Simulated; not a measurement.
Geometry relaxation of NaAsH2O

NaAsH2O, computed with RKS r2SCAN0-D4/def2-SVPD.

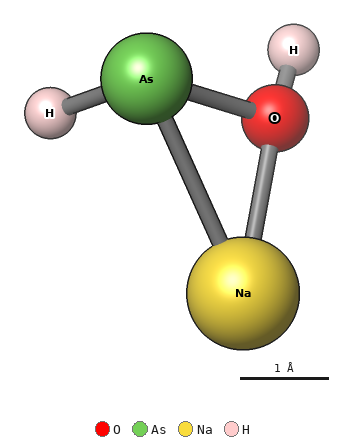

The input geometry (ball-and-stick view, seen at a tilt). Sticks mark near contacts.

### The input
```yaml
crystal:
  periodic: [false, false, false]
  atoms:
    - { symbol: O, position_ang: [-0.754757, -0.444379, -0.28221] }
    - { symbol: As, position_ang: [0.865183, 0.628204, -0.621979] }
    - { symbol: Na, position_ang: [0.714035, -1.642632, 0.852847] }
    - { symbol: H, position_ang: [-1.522949, 0.021291, -0.648816] }
    - { symbol: H, position_ang: [0.698489, 1.437525, 0.700168] }
basis:
  gaussian: { orbitals: def2-SVPD }
hamiltonian:
  xc: { name: r2SCAN0 }
  dispersion: d4
output:
  forces: true
relax:
  f_tol: 0.003
  max_steps: 120
```

Machine: 1 thread of Arm Neoverse V2, 128 GiB of memory available, shared host.

Launch command:
```bash
dft run input.yaml --threads 1 --pin off --max-ram 2560MiB --backend cpu --events-out ev --progress --plain --runs-dir out
```

### Log
```
The last accepted step is kept in [file] (removed where the run ends without a failure and the disk answers)
Engine: dft, aarch64-unknown-linux-gnu
Functional definition: r2SCAN0
  parameter a = 0.25
  parameter k0 = 0.174
  parameter k1 = 0.065
  parameter a1 = 4.9479
  exchange = (1 - a)*r2scan_x(k0 = k0, k1 = k1, a1 = a1) + a*exact_x
  correlation = r2scan_c
943 factors; integrals over basis functions are off by at most 2.4e-4 eV
mean field evaluation 1: about -67319.4358 eV, gradient 5.0e1 eV
mean field evaluation 2: about -67305.4837 eV, gradient 9.6e1 eV
mean field evaluation 4: about -67324.1544 eV, gradient 3.7e0 eV
mean field evaluation 8: about -67324.1982 eV, gradient 2.8e-2 eV
mean field evaluation 16: about -67324.1982 eV, gradient 1.5e-5 eV
mean field -67324.19824048 eV, -2474.1186513571 hartree, gradient 1.5e-5 eV, S^2 0.000000; 0 other end points of the search recorded, 0 dependent functions left out
the calculation of the forces begins
reference -67324.19825928 eV, -2474.1186520480 hartree; 27, 27 occupied and 68, 68 virtual orbitals, 943 factors
relax step   1: F+E_penalty+E_count = -67324.21901301 eV  Δ(F+E_penalty+E_count) = +0.000e0 eV  max|allowed force component| = 6.800e-1 eV/Å  Δτ_max = 0.0000 Å  (26 SCF iters, accepted)
these checks for a lower state are left out or cut short: starts, cluster_reference, orbital_swaps, neighbouring_geometries, increment
943 factors; integrals over basis functions are off by at most 2.2e-4 eV
mean field -67324.22479250 eV, -2474.1196271260 hartree, gradient 2.3e-5 eV, S^2 0.000000; 0 other end points of the search recorded, 0 dependent functions left out
the calculation of the forces begins
reference -67324.22481127 eV, -2474.1196278156 hartree; 27, 27 occupied and 68, 68 virtual orbitals, 943 factors
relax step   2: F+E_penalty+E_count = -67324.24555968 eV  Δ(F+E_penalty+E_count) = -2.655e-2 eV  max|allowed force component| = 1.709e-1 eV/Å  Δτ_max = 0.0228 Å  (30 SCF iters, accepted)
these checks for a lower state are left out or cut short: starts, cluster_reference, orbital_swaps, neighbouring_geometries, increment
943 factors; integrals over basis functions are off by at most 2.2e-4 eV
mean field -67324.23070035 eV, -2474.1198442354 hartree, gradient 2.3e-5 eV, S^2 0.000000; 0 other end points of the search recorded, 0 dependent functions left out
the calculation of the forces begins
reference -67324.23071922 eV, -2474.1198449286 hartree; 27, 27 occupied and 68, 68 virtual orbitals, 943 factors
relax step   3: F+E_penalty+E_count = -67324.25147863 eV  Δ(F+E_penalty+E_count) = -5.919e-3 eV  max|allowed force component| = 3.021e-2 eV/Å  Δτ_max = 0.0277 Å  (30 SCF iters, accepted)
these checks for a lower state are left out or cut short: starts, cluster_reference, orbital_swaps, neighbouring_geometries, increment
943 factors; integrals over basis functions are off by at most 2.2e-4 eV
mean field evaluation 32: about -67324.2160 eV, gradient 6.7e-4 eV
mean field -67324.23091399 eV, -2474.1198520865 hartree, gradient 2.2e-5 eV, S^2 0.000000; 0 other end points of the search recorded, 0 dependent functions left out
the calculation of the forces begins
reference -67324.23093288 eV, -2474.1198527807 hartree; 27, 27 occupied and 68, 68 virtual orbitals, 943 factors
relax step   4: F+E_penalty+E_count = -67324.25169153 eV  Δ(F+E_penalty+E_count) = -2.129e-4 eV  max|allowed force component| = 1.565e-2 eV/Å  Δτ_max = 0.0113 Å  (31 SCF iters, accepted)
these checks for a lower state are left out or cut short: starts, cluster_reference, orbital_swaps, neighbouring_geometries, increment
943 factors; integrals over basis functions are off by at most 2.2e-4 eV
mean field -67324.23091942 eV, -2474.1198522858 hartree, gradient 2.2e-5 eV, S^2 0.000000; 0 other end points of the search recorded, 0 dependent functions left out
the calculation of the forces begins
reference -67324.23093829 eV, -2474.1198529795 hartree; 27, 27 occupied and 68, 68 virtual orbitals, 943 factors
relax step   5: F+E_penalty+E_count = -67324.25168905 eV  Δ(F+E_penalty+E_count) = +2.473e-6 eV  max|allowed force component| = 1.648e-2 eV/Å  Δτ_max = 0.0131 Å  (31 SCF iters, rejected (line search))
these checks for a lower state are left out or cut short: starts, cluster_reference, orbital_swaps, neighbouring_geometries, increment
943 factors; integrals over basis functions are off by at most 2.2e-4 eV
mean field -67324.23099402 eV, -2474.1198550274 hartree, gradient 1.7e-5 eV, S^2 0.000000; 0 other end points of the search recorded, 0 dependent functions left out
the calculation of the forces begins
reference -67324.23101291 eV, -2474.1198557215 hartree; 27, 27 occupied and 68, 68 virtual orbitals, 943 factors
relax step   6: F+E_penalty+E_count = -67324.25176813 eV  Δ(F+E_penalty+E_count) = -7.660e-5 eV  max|allowed force component| = 2.490e-3 eV/Å  Δτ_max = 0.0053 Å  (24 SCF iters, accepted)
943 factors; integrals over basis functions are off by at most 2.2e-4 eV
mean field evaluation 64: about -67324.2310 eV, gradient 5.5e-4 eV
```

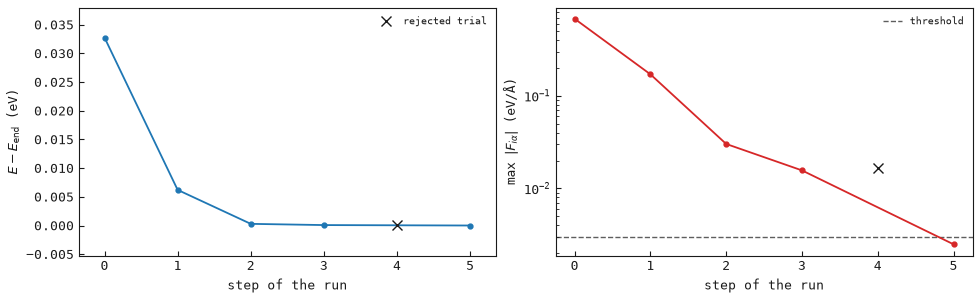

Progress of the relaxation, step by step (the first geometry is step 0 here and step 1 in the log).

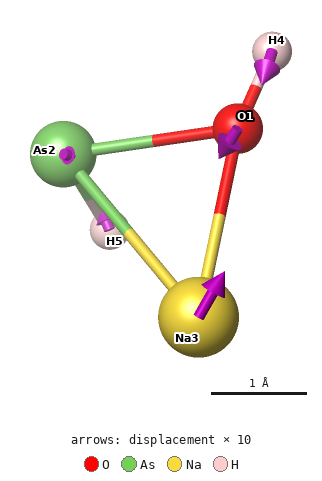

The starting structure with the displacements as pink arrows, magnified 10 times (ball-and-stick view, seen at a tilt). The two geometries are laid on each other by the best rigid fit. The largest move after the best rigid fit is that of Na3, 0.056 Å. By element the largest moves are Na 0.056 Å, H 0.046 Å, O 0.042 Å, As 0.019 Å. Among the contacts that change: O1–Na3 2.209 → 2.139 Å, O1–As2 1.972 → 1.936 Å, As2–H5 1.559 → 1.532 Å, O1–H4 0.970 → 0.954 Å. Among the angles that change: As2–O1–Na3 80.6° → 82.8°. After 5 geometry steps the energy has fallen by 0.033 eV. The largest force component goes from 0.68 to 0.0025 eV/Å. The line search rejected the trial step at point 4 (counted from 0) and went back. (Atoms are counted from 1 in the order of the input.)

```
mean field -67324.23099402 eV, -2474.1198550274 hartree, gradient 1.7e-5 eV, S^2 0.000000; 1 other end points of the search recorded, 0 dependent functions left out
the calculation of the forces begins
reference -67324.23101291 eV, -2474.1198557215 hartree; 27, 27 occupied and 68, 68 virtual orbitals, 943 factors
Total energy: -67324.25178702 eV, -2474.1206191559 hartree
Atom 0 at    -0.723096    -0.430794    -0.258217 Å, force    -0.000414     0.002136    -0.002379 eV/Å
Atom 1 at     0.854035     0.636290    -0.608987 Å, force    -0.001695    -0.000777     0.002490 eV/Å
Atom 2 at     0.666925    -1.644791     0.822502 Å, force     0.001113    -0.000397     0.000553 eV/Å
Atom 3 at    -1.491851    -0.010114    -0.634395 Å, force     0.000212    -0.000708     0.000595 eV/Å
Atom 4 at     0.693988     1.449418     0.679107 Å, force     0.000785    -0.000255    -0.001259 eV/Å
Dipole moment:    -0.164994    -1.172946     0.736735 e Å
```

### Trajectory as extended XYZ (Å, eV, eV/Å), 6 frames, from step=1 to step=6
```
5
Properties=species:S:1:pos:R:3:forces:R:3 step=1 energy=-67324.21901
O    -0.7548   -0.4444   -0.2822   -0.1018   0.5525  -0.2882
As    0.8652    0.6282   -0.6220   -0.4549  -0.0475   0.4643
Na    0.7140   -1.6426    0.8528   -0.1743   0.1405  -0.1353
H    -1.5229    0.0213   -0.6488    0.6800  -0.4241   0.3316
H     0.6985    1.4375    0.7002    0.0509  -0.2215  -0.3725
5
Properties=species:S:1:pos:R:3:forces:R:3 step=2 energy=-67324.24556
O    -0.7422   -0.4381   -0.2752    0.1446   0.1586  -0.0381
As    0.8542    0.6317   -0.6139   -0.1709  -0.0910   0.0750
Na    0.6971   -1.6362    0.8424   -0.1107   0.0675  -0.0769
H    -1.5033    0.0131   -0.6408    0.1356  -0.1163   0.0822
H     0.6943    1.4295    0.6874    0.0013  -0.0188  -0.0422
5
Properties=species:S:1:pos:R:3:forces:R:3 step=3 energy=-67324.25148
O    -0.7260   -0.4320   -0.2613    0.0285  -0.0029  -0.0004
As    0.8503    0.6353   -0.6127    0.0112  -0.0045  -0.0018
Na    0.6735   -1.6373    0.8279   -0.0151   0.0000  -0.0077
H    -1.4906   -0.0031   -0.6358   -0.0302  -0.0111   0.0019
H     0.6927    1.4371    0.6819    0.0056   0.0185   0.0080
5
Properties=species:S:1:pos:R:3:forces:R:3 step=4 energy=-67324.25169
O    -0.7247   -0.4325   -0.2592    0.0093   0.0150   0.0042
As    0.8508    0.6372   -0.6095    0.0157  -0.0046  -0.0109
Na    0.6678   -1.6414    0.8239    0.0012  -0.0063   0.0011
H    -1.4920   -0.0104   -0.6365   -0.0130  -0.0031   0.0018
H     0.6981    1.4470    0.6814   -0.0132  -0.0010   0.0039
5
Properties=species:S:1:pos:R:3:forces:R:3 step=5 energy=-67324.25169 accepted=F
O    -0.7215   -0.4321   -0.2606    0.0165  -0.0081   0.0099
As    0.8576    0.6340   -0.6067   -0.0114   0.0021  -0.0052
Na    0.6663   -1.6489    0.8210   -0.0010   0.0013   0.0025
H    -1.4911   -0.0071   -0.6293   -0.0100   0.0072  -0.0124
H     0.6887    1.4541    0.6755    0.0059  -0.0025   0.0051
5
Properties=species:S:1:pos:R:3:forces:R:3 step=6 energy=-67324.25177
O    -0.7231   -0.4308   -0.2582   -0.0004   0.0021  -0.0024
As    0.8540    0.6363   -0.6090   -0.0017  -0.0008   0.0025
Na    0.6669   -1.6448    0.8225    0.0011  -0.0004   0.0006
H    -1.4919   -0.0101   -0.6344    0.0002  -0.0007   0.0006
H     0.6940    1.4494    0.6791    0.0008  -0.0003  -0.0013
```

### Key numbers

- outcome: converged
- total energy: −67324.2518 eV
- mean-field energy: −67324.2310 eV
- largest force (length of the vector) at the end: 0.003 eV/Å
- wall time: 56 s
- peak memory: 0.23 GiB
